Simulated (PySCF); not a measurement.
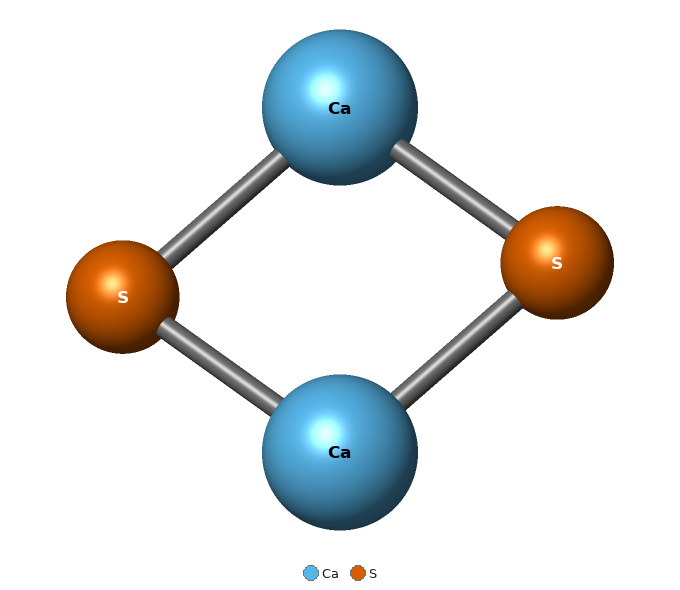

Computed geometry: PBE0/def2-TZVP optimisation.

Describe the molecule.

It has 4 atoms: 2 calcium and 2 sulfur (Ca₂S₂). The point group is D2h. All atoms lie on one plane. Coordination: 2 Ca bent; 2 S bent.

Cost: the run behind this (4 atoms in its input) took 64 s on 2 threads of Arm Neoverse V1. The host was shared with other jobs.
